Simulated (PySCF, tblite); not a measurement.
# C₅H₁₂BBrN₂: geometry, infrared bands and NMR shifts

What infrared bands and NMR shifts should C₅H₁₂BBrN₂ (`CC[C@H](/C=C\Br)B(N)N`) show?

Programs: tblite 0.8.0 and PySCF 2.14.0, with density-fitted response routines of our own. Each step states its level of theory. These are calculated values for one molecule in the gas phase, unless marked as measured. Atoms are numbered from 0 throughout.

## 1. The molecule as given

21 atoms, charge 0, multiplicity 1; geometry from: force field or distance geometry start.

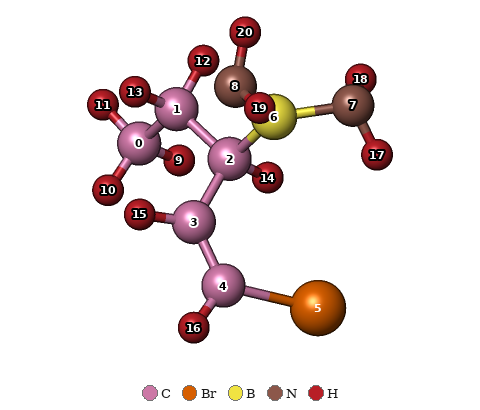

The starting geometry (carbon pink, bromine orange, boron yellow, nitrogen brown, hydrogen red), atoms numbered.

## 2. Relaxing the molecule with GFN2-xTB

The job: settings as JSON, then the geometry in Å.

```
{"job": {"kind": "relax", "xc": "GFN2-xTB", "basis": "xTB"}, "charge": 0, "multiplicity": 1}
C      2.591100    -0.441900     0.013100
C      1.152100    -0.966500     0.157500
C      0.108200     0.087000    -0.191500
C      0.114600     1.245400     0.783300
C     -0.241300     2.492700     0.489200
Br    -0.802500     3.045100    -1.272500
B     -1.360600    -0.570800    -0.207100
N     -2.149700    -0.662800    -1.495100
N     -1.937900    -1.150400     1.082500
H      2.750900    -0.091800    -1.022200
H      2.762400     0.398900     0.715300
H      3.303100    -1.252700     0.242100
H      1.043400    -1.848400    -0.497200
H      1.016000    -1.326300     1.209500
H      0.319800     0.465600    -1.217800
H      0.388300     1.031000     1.834800
H     -0.217300     3.256200     1.261000
H     -2.279600     0.299000    -1.860900
H     -1.564600    -1.179900    -2.182800
H     -2.850000    -0.664400     1.252700
H     -2.155600    -2.148000     0.905400
```

Run with:

```sh
OMP_NUM_THREADS=1 python probes_run.py task.json out
```

This one command runs all jobs of the session in turn.

What it wrote:

```text
step      E/eV     max force
  0    -760.44414    1.621
  1    -760.61636    1.029
  2    -760.70153    0.564
  3    -760.71322    0.419
  4    -760.72232    0.159
  5    -760.72381    0.141
  6    -760.72609    0.126
  7    -760.72837    0.119
  8    -760.72952    0.074
  9    -760.73044    0.058
 10    -760.73122    0.075
 11    -760.73215    0.083
 12    -760.73323    0.089
 13    -760.73451    0.088
 14    -760.73595    0.093
 15    -760.73744    0.094
 16    -760.73885    0.104
 17    -760.74020    0.113
 18    -760.74174    0.126
 19    -760.74389    0.126
 20    -760.74763    0.177
 21    -760.75515    0.388
 22    -760.76554    0.775
 23    -760.79492    0.733
 24    -760.83942    1.469
 25    -760.97017    1.895
 26    -761.03547    2.153
 27    -761.26686    1.718
 28    -761.40904    1.675
 29    -761.53430    1.524
 30    -761.63706    2.319
 31    -761.73870    0.879
 32    -761.81807    0.839
 33    -761.88648    0.774
 34    -761.96584    0.540
 35    -762.01039    0.610
 36    -762.04595    0.804
 37    -762.08347    0.705
 38    -762.11567    0.633
 39    -762.14324    0.380
 40    -762.15881    0.260
 41    -762.17140    0.219
 42    -762.17782    0.162
 43    -762.18187    0.133
 44    -762.18594    0.198
 45    -762.18981    0.144
 46    -762.19345    0.124
 47    -762.19609    0.122
 48    -762.19840    0.079
 49    -762.19982    0.090
 50    -762.20105    0.089
 51    -762.20239    0.082
 52    -762.20400    0.080
 53    -762.20543    0.069
 54    -762.20640    0.068
 55    -762.20711    0.084
 56    -762.20796    0.072
 57    -762.20911    0.087
 58    -762.21032    0.076
 59    -762.21113    0.048
 60    -762.21158    0.046
 61    -762.21201    0.047
 62    -762.21251    0.048
 63    -762.21296    0.038
 64    -762.21326    0.034
 65    -762.21350    0.033
 66    -762.21375    0.031
 67    -762.21404    0.032
 68    -762.21428    0.033
 69    -762.21446    0.030
 70    -762.21464    0.031
 71    -762.21490    0.039
 72    -762.21522    0.043
 73    -762.21552    0.037
 74    -762.21570    0.026
 75    -762.21580    0.020
 76    -762.21588    0.018
 77    -762.21598    0.021
 78    -762.21608    0.021
 79    -762.21619    0.020
 80    -762.21629    0.021
 81    -762.21638    0.021
 82    -762.21645    0.016
 83    -762.21650    0.017
 84    -762.21653    0.019
 85    -762.21658    0.018
 86    -762.21663    0.023
 87    -762.21670    0.023
 88    -762.21677    0.018
 89    -762.21683    0.016
 90    -762.21689    0.018
 91    -762.21695    0.022
 92    -762.21701    0.020
 93    -762.21708    0.021
 94    -762.21716    0.021
 95    -762.21726    0.023
 96    -762.21734    0.018
 97    -762.21739    0.018
 98    -762.21743    0.017
 99    -762.21747    0.018
100    -762.21754    0.024
101    -762.21765    0.028
102    -762.21778    0.028
103    -762.21790    0.023
104    -762.21802    0.027
105    -762.21815    0.028
106    -762.21829    0.031
107    -762.21841    0.029
108    -762.21852    0.021
109    -762.21864    0.029
110    -762.21882    0.033
111    -762.21902    0.035
112    -762.21919    0.027
113    -762.21933    0.027
114    -762.21949    0.030
115    -762.21973    0.036
116    -762.22002    0.041
117    -762.22024    0.036
118    -762.22037    0.031
119    -762.22049    0.030
120    -762.22068    0.033
121    -762.22102    0.041
122    -762.22135    0.058
123    -762.22171    0.064
124    -762.22215    0.056
125    -762.22286    0.061
126    -762.22364    0.076
127    -762.22429    0.083
128    -762.22468    0.081
129    -762.22522    0.050
130    -762.22593    0.086
131    -762.22661    0.076
132    -762.22728    0.051
133    -762.22791    0.066
134    -762.22830    0.056
135    -762.22902    0.110
136    -762.22933    0.100
137    -762.22993    0.041
138    -762.23020    0.046
139    -762.23048    0.040
140    -762.23070    0.039
141    -762.23088    0.028
142    -762.23102    0.021
143    -762.23111    0.035
144    -762.23117    0.021
145    -762.23122    0.015
146    -762.23128    0.017
147    -762.23132    0.021
148    -762.23137    0.017
149    -762.23143    0.016
150    -762.23150    0.018
151    -762.23159    0.021
152    -762.23167    0.020
153    -762.23173    0.027
154    -762.23178    0.021
155    -762.23184    0.015
156    -762.23191    0.021
157    -762.23197    0.022
158    -762.23209    0.024
159    -762.23220    0.023
160    -762.23233    0.017
161    -762.23244    0.018
162    -762.23252    0.020
163    -762.23249    0.046
164    -762.23263    0.019
165    -762.23269    0.018
166    -762.23285    0.016
167    -762.23291    0.015
168    -762.23298    0.015
169    -762.23304    0.014
170    -762.23309    0.015
171    -762.23313    0.012
172    -762.23317    0.018
173    -762.23321    0.015
174    -762.23326    0.019
175    -762.23332    0.018
176    -762.23338    0.016
177    -762.23343    0.023
178    -762.23348    0.028
179    -762.23352    0.034
180    -762.23357    0.017
181    -762.23361    0.016
182    -762.23367    0.018
183    -762.23372    0.025
184    -762.23378    0.021
185    -762.23385    0.016
186    -762.23390    0.012
187    -762.23392    0.009
```

Hardware: 1 thread of Arm Neoverse V1, shared host.

Relaxation path: (not every step is listed)

```tsv
step	energy from step 0 (eV)	largest force (eV/Å)
0	0.0000	1.6214
1	-0.1722	1.0288
2	-0.2574	0.5644
3	-0.2691	0.4189
4	-0.2782	0.1595
5	-0.2797	0.1410
6	-0.2820	0.1262
7	-0.2842	0.1188
8	-0.2854	0.0742
25	-0.5260	1.8951
42	-1.7337	0.1621
59	-1.7670	0.0478
76	-1.7717	0.0177
93	-1.7729	0.0206
110	-1.7747	0.0331
127	-1.7802	0.0832
144	-1.7870	0.0213
161	-1.7883	0.0184
178	-1.7893	0.0279
182	-1.7895	0.0176
183	-1.7896	0.0246
184	-1.7896	0.0214
185	-1.7897	0.0158
186	-1.7898	0.0117
187	-1.7898	0.0089
```

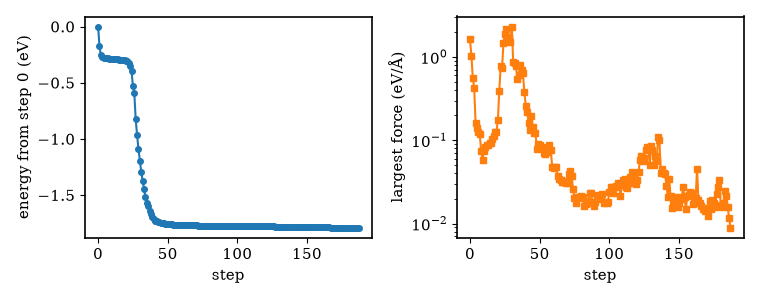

Energy and largest force along the relaxation.

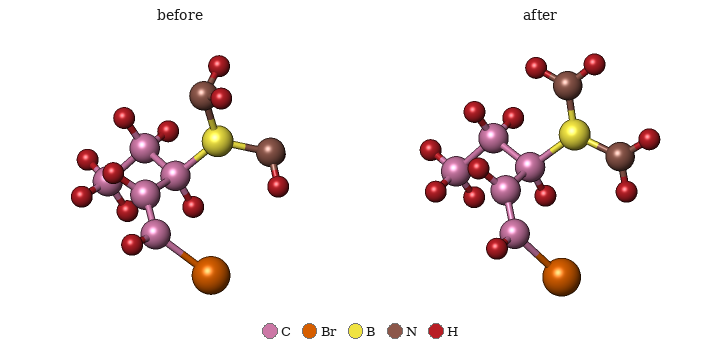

Before and after, at one scale.

Close pairs (by a distance rule), those that changed most:

```tsv
bond	before (Å)	after (Å)	change (Å)
B6–N8	1.527	1.401	-0.126
B6–N7	1.513	1.399	-0.115
N8–H19	1.047	1.003	-0.045
N7–H18	1.041	1.004	-0.037
N7–H17	1.037	1.005	-0.033
N8–H20	1.036	1.004	-0.032
C4–Br5	1.930	1.901	-0.029
C1–H13	1.120	1.093	-0.027
```

The next job starts from the end point, and lists it.

## 3. Harmonic vibrations with GFN2-xTB

The job: settings as JSON, then the geometry in Å.

```
{"job": {"kind": "ir", "xc": "GFN2-xTB", "basis": "xTB"}, "charge": 0, "multiplicity": 1}
C      2.570309    -0.404115     0.242912
C      1.153758    -0.959673     0.351622
C      0.115039     0.009945    -0.224123
C      0.037136     1.248821     0.594338
C     -0.133736     2.485864     0.158222
Br    -0.277145     2.927783    -1.684696
B     -1.381226    -0.612169    -0.312603
N     -2.220966    -0.189718    -1.348109
N     -1.834456    -1.532649     0.641333
H      2.827394    -0.218298    -0.797729
H      2.656322     0.535308     0.785678
H      3.292681    -1.106645     0.654112
H      1.093995    -1.905162    -0.190969
H      0.929544    -1.161687     1.401842
H      0.430922     0.277625    -1.237262
H      0.090719     1.113771     1.668389
H     -0.221662     3.353130     0.790765
H     -3.167910    -0.505792    -1.460696
H     -1.950170     0.489066    -2.036094
H     -1.268698    -1.885571     1.390126
H     -2.750770    -1.942893     0.612469
```

What it wrote:

```text
mode    cm-1     km/mol
  1      18.3      0.14
  2      49.2      1.13
  3      93.2      0.16
  4     101.2      0.84
  5     137.7      2.50
  6     171.6      0.63
  7     198.3      0.34
  8     271.7      0.52
  9     301.6      0.91
 10     364.1      1.65
 11     389.8     22.96
 12     396.1      4.21
 13     446.5      0.53
 14     469.0      6.70
 15     492.9    251.82
 16     511.7     96.33
 17     534.0     34.15
 18     542.5      1.53
 19     641.1      3.69
 20     709.6     15.74
 21     793.2     15.30
 22     813.0      7.76
 23     828.5      3.32
 24     877.7      0.41
 25     890.9     45.88
 26     957.9      7.47
 27    1004.3     12.83
 28    1075.4      1.52
 29    1112.8      1.68
 30    1130.5      3.74
 31    1172.4     36.07
 32    1223.5      7.03
 33    1252.6    170.85
 34    1253.2     79.97
 35    1272.3     26.05
 36    1317.2     15.37
 37    1346.9      6.18
 38    1402.8    214.71
 39    1415.3      1.36
 40    1495.3      1.84
 41    1504.5      3.21
 42    1509.0      2.48
 43    1539.9     54.15
 44    1541.0    219.49
 45    1664.3     28.86
 46    2942.0     29.72
 47    2960.2     62.15
 48    2981.4     35.11
 49    3024.3     72.23
 50    3027.0     38.06
 51    3032.7     28.73
 52    3035.3     31.87
 53    3092.4     20.05
 54    3510.0      4.53
 55    3516.1      3.91
 56    3553.3      0.48
 57    3563.7      2.39
```

The strongest bands and the atoms that carry them (share of the mass-weighted mode):

```tsv
cm⁻¹	km/mol	atoms
493	251.8	H17 57 %, H20 19 %, N7 11 %
512	96.3	H18 60 %, H19 25 %
1253	170.8	B6 35 %
1253	80.0	B6 23 %, H14 16 %, H16 12 %, H13 10 %
1403	214.7	B6 58 %
1541	219.5	H20 23 %, H19 21 %, H17 13 %, N8 12 %
2960	62.1	H13 78 %
3024	72.2	H11 71 %, H10 18 %
```

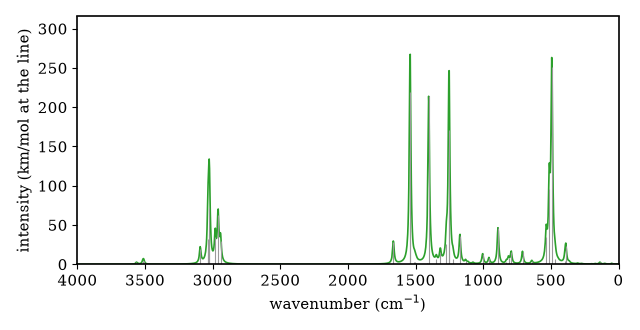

The infrared spectrum from these modes, unscaled. Lines are broadened to a width of 14 cm⁻¹ (Lorentzian).

## 4. Nuclear shieldings: PBE0/pcSseg-1

Same as in step 3 but for these lines:

```diff
@@ -1,2 +1,2 @@
-{"job": {"kind": "ir", "xc": "GFN2-xTB", "basis": "xTB"}, "charge": 0, "multiplicity": 1}
+{"job": {"kind": "nmr", "xc": "PBE0", "basis": "pcSseg-1"}, "charge": 0, "multiplicity": 1}
 C      2.570309    -0.404115     0.242912
```

Level: GIAO PBE0/pcSseg-1 NMR shielding, non-relativistic, gas phase.

What it wrote:

```text
coarse grid: 78320 points
cycle   1  E = -2905.2321539470  dE = -1.653e-01  |g| = 9.103e-01  |ddm| = 4.116e+00
cycle   2  E = -2905.1932448528  dE =  3.891e-02  |g| = 8.252e-01  |ddm| = 1.130e+00
cycle   3  E = -2905.3199554367  dE = -1.267e-01  |g| = 2.149e-01  |ddm| = 8.299e-01
cycle   4  E = -2905.3296391052  dE = -9.684e-03  |g| = 9.013e-02  |ddm| = 2.491e-01
cycle   5  E = -2905.3315501470  dE = -1.911e-03  |g| = 1.492e-02  |ddm| = 7.476e-02
cycle   6  E = -2905.3315962625  dE = -4.612e-05  |g| = 3.366e-03  |ddm| = 1.407e-02
cycle   7  E = -2905.3315989669  dE = -2.704e-06  |g| = 1.079e-03  |ddm| = 4.271e-03
final grid: 166776 points
cycle   8  E = -2905.3316622797  dE =  7.291e-08  |g| = 1.308e-03  |ddm| = 3.135e-03
cycle   9  E = -2905.3316619447  dE =  3.350e-07  |g| = 1.736e-03  |ddm| = 2.968e-03
cycle  10  E = -2905.3316626955  dE = -7.508e-07  |g| = 1.243e-04  |ddm| = 1.789e-03
cycle  11  E = -2905.3316626995  dE = -3.980e-09  |g| = 1.859e-05  |ddm| = 1.236e-04
cycle  12  E = -2905.3316626996  dE = -7.140e-11  |g| = 9.880e-06  |ddm| = 2.640e-05
converged SCF energy = -2905.3316626996

GIAO shielding tensors (ppm)
atom      isotropic    diamagn.    paramagn.     s11        s22        s33       span
  0 C      169.698     245.927     -76.229    154.647    167.669    186.779     32.132
  1 C      158.525     247.706     -89.181    151.324    154.978    169.275     17.951
  2 C      148.510     250.152    -101.642    135.189    143.713    166.628     31.439
  3 C       34.740     257.212    -222.472    -81.410     49.110    136.521    217.931
  4 C       62.252     250.721    -188.469    -30.326     97.788    119.295    149.621
  5 Br    2196.439    3125.096    -928.656   1665.926   2129.189   2794.203   1128.278
  6 B       73.847     193.766    -119.920     50.183     63.232    108.125     57.942
  7 N      200.691     315.828    -115.137    158.340    199.606    244.126     85.785
  8 N      206.840     316.985    -110.145    160.822    212.765    246.933     86.111
  9 H       30.894      29.665       1.229     26.500     29.643     36.540     10.040
 10 H       30.562      29.915       0.647     25.831     30.769     35.084      9.253
 11 H       30.605      27.809       2.796     25.539     27.587     38.688     13.149
 12 H       30.069      32.113      -2.043     24.772     29.851     35.584     10.812
 13 H       30.503      33.398      -2.895     25.499     30.831     35.178      9.679
 14 H       29.304      34.759      -5.454     25.908     28.126     33.878      7.970
 15 H       25.515      33.182      -7.666     23.706     24.624     28.216      4.510
 16 H       25.584      29.671      -4.087     19.973     27.050     29.729      9.756
 17 H       29.709      30.055      -0.346     23.158     26.651     39.318     16.159
 18 H       28.669      32.227      -3.558     20.566     28.557     36.884     16.318
 19 H       29.505      33.136      -3.631     22.365     29.341     36.809     14.445
 20 H       29.741      30.262      -0.521     23.395     26.572     39.257     15.863
```

Run time: 74 s. Hardware: 1 thread of Arm Neoverse V1, shared host; peak memory 1.1 GiB.

The references, computed at this level on geometries of the same kind, shield at (ppm): 1H TMS 31.72, 13C TMS 186.9, 15N NH3 267.7, 11B BF3·OEt2 100.1, 79Br HBr 2622. Their shielding less the atom's gives the shift. The references are single molecules in the gas phase, so shifts against H2O, NH3, PH3, H3PO4 or CFCl3 are not on the usual liquid scales and can be off by tens of ppm. Atoms listed in one row are averaged.

```tsv
atoms	environment	σ (ppm)	δ (ppm)	δ scaled to CDCl3
C3	alkene CH	34.7	152.2	146.6
C4	alkene CH	62.3	124.7	104.9
C2	allylic sp3 CH bonded to B	148.5	38.4	35.6
C1	sp3 CH2	158.5	28.4	25.8
C0	methyl carbon	169.7	17.2	14.9
H15	hydrogen on an alkene CH	25.52	6.20	5.95
H16	hydrogen on an alkene CH	25.58	6.13	5.89
H14	hydrogen on an allylic sp3 CH bonded to B	29.30	2.41	2.38
H17, H18, H19, H20	hydrogen on a nitrogen bonded to B	29.41	2.31	–
H12	hydrogen on an sp3 CH2	30.07	1.65	1.66
H13	hydrogen on an sp3 CH2	30.50	1.21	1.25
H9, H10, H11	hydrogen on a methyl carbon	30.69	1.03	1.08
Br5	bromine bonded to C	2196	426	–
B6	boron bonded to C, 2 N	73.8	26.2	–
N7, N8	nitrogen bonded to B, 2 H	203.8	64.0	–
```

The scaled column applies a straight-line fit of computed shieldings to shifts measured in CDCl3, with any fitted terms for Cl, Br or S neighbours (root-mean-square error 0.16 ppm for H, 1.9 ppm for C).

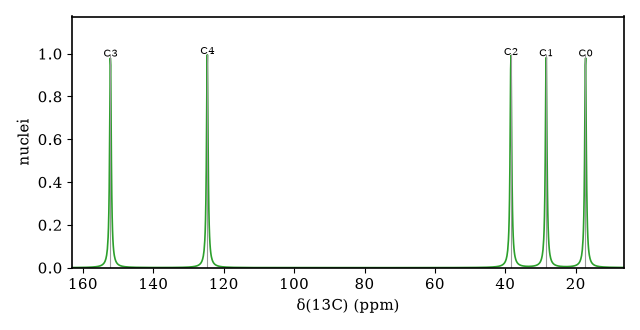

13C lines at the computed shifts, without couplings. Lines are broadened to a width of 0.54 ppm (Lorentzian).

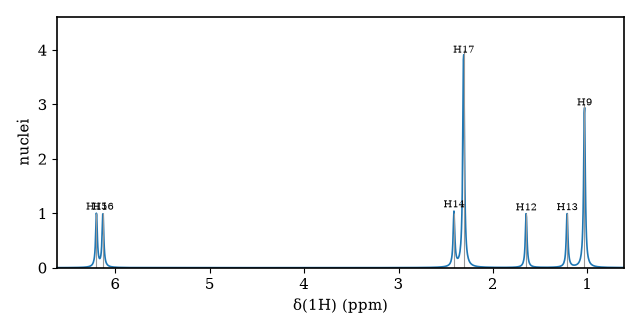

1H lines at the computed shifts, without couplings. Lines are broadened to a width of 0.02 ppm (Lorentzian).

The run also stored atomic charges by several schemes (e):

```tsv
atoms	Mulliken	IAO	Hirshfeld	ESP fit
C0	-0.24	-0.42	-0.12	-0.28
C1	-0.25	-0.23	-0.06	0.04
C2	-0.43	-0.25	-0.10	0.11
C3	-0.12	-0.12	-0.04	0.09
C4	-0.09	-0.25	-0.06	-0.49
Br5	-0.15	-0.02	-0.01	-0.04
B6	0.57	0.30	0.16	0.53
N7, N8	-0.47	-0.59	-0.27	-1.03
```

Hirshfeld charges:

C0 -0.12; C1 -0.06; C2 -0.10; C3 -0.04; C4 -0.06; Br5 -0.01; B6 0.16; N7 -0.27; N8 -0.27; H9 0.04; H10 0.03; H11 0.04; H12 0.04; H13 0.03; H14 0.02; H15 0.05; H16 0.05; H17 0.12; H18 0.10; H19 0.12; H20 0.12

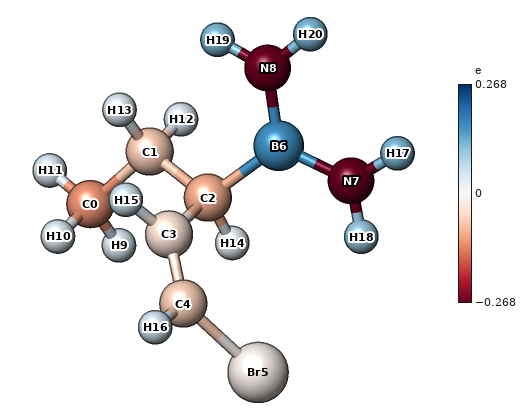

Hirshfeld charges, as colours on the atoms.

Mayer bond orders: C0–C1 1.06, C1–C2 1.03, C2–C3 1.02, C3–C4 1.87, C4–Br5 1.02, C2–B6 0.83, B6–N7 1.27, B6–N8 1.23.

Orbitals, density, ELF and potential are computed afterwards from the orbital file.

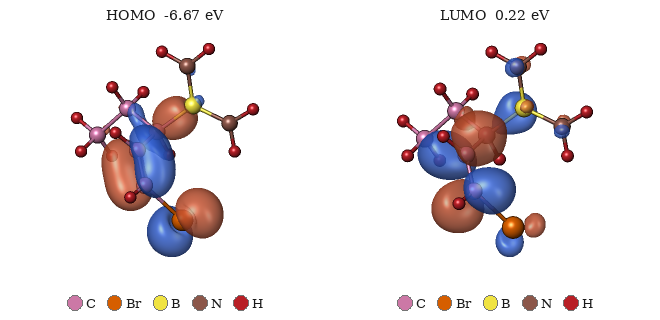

PBE0/pcSseg-1 orbitals near the gap, drawn at the value that encloses 70 % of each; the two colours are the two signs.

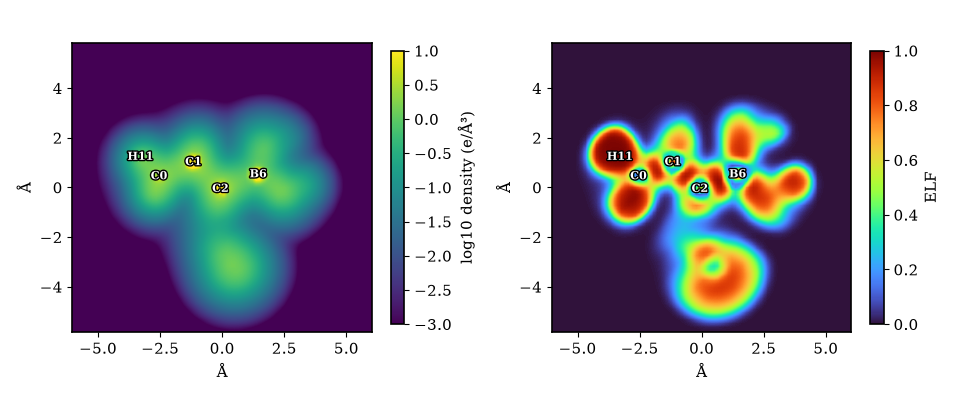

Density (left) and ELF (right) in a plane through or near 5 of the atoms.

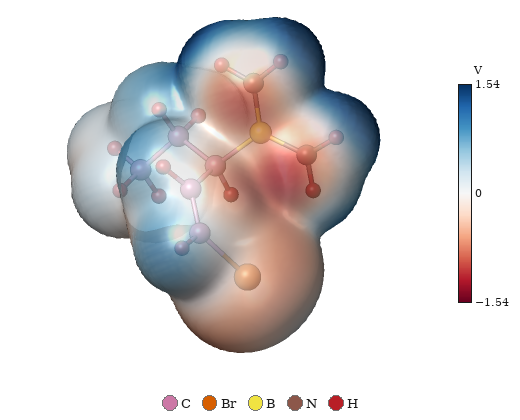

The potential that a unit positive charge feels on the 0.002 e/bohr³ surface, from -0.96 V near N7 to 1.54 V near H20.

## 5. What came out

```
                                                               quantity                                         value
                              strongest single infrared mode (GFN2-xTB)                          493 cm⁻¹, 252 km/mol
                                           zero-point energy (GFN2-xTB)                                107.9 kcal/mol
                                 13C shifts against TMS (PBE0/pcSseg-1)            152.2, 124.7, 38.4, 28.4, 17.2 ppm
 1H shifts against TMS (PBE0/pcSseg-1, means over atoms taken as alike)  6.20, 6.13, 2.41, 2.31, 1.65, 1.21, 1.03 ppm
                                79Br shifts against HBr (PBE0/pcSseg-1)                                       426 ppm
                            11B shifts against BF3·OEt2 (PBE0/pcSseg-1)                                      26.2 ppm
15N shifts against NH3 (PBE0/pcSseg-1, means over atoms taken as alike)                                      64.0 ppm
                                  surface potential, least and greatest                            -0.96 V and 1.54 V
```

**Reading.** The optimisation took 187 steps and gained 1.790 eV; among the close pairs (by a distance rule), B6–N8 changed most, from 1.527 to 1.401 Å. All 57 modes are real, so the xTB geometry is a minimum. The strongest single mode, at 493 cm⁻¹, moves mainly H17. Unscaled tight-binding wavenumbers are off by several per cent, some by more. Its intensities can rank the bands wrongly. C4 stands next to heavy halogen, whose spin-orbit shielding this run leaves out, so the computed shift lies too far downfield, most of all for carbon beside Br or I. At PBE0/pcSseg-1: The largest span, 1128 ppm, is at Br5, where the paramagnetic term is -929 ppm. Spin-orbit coupling is left out, which matters for shieldings and couplings at and beside the heavy atoms.
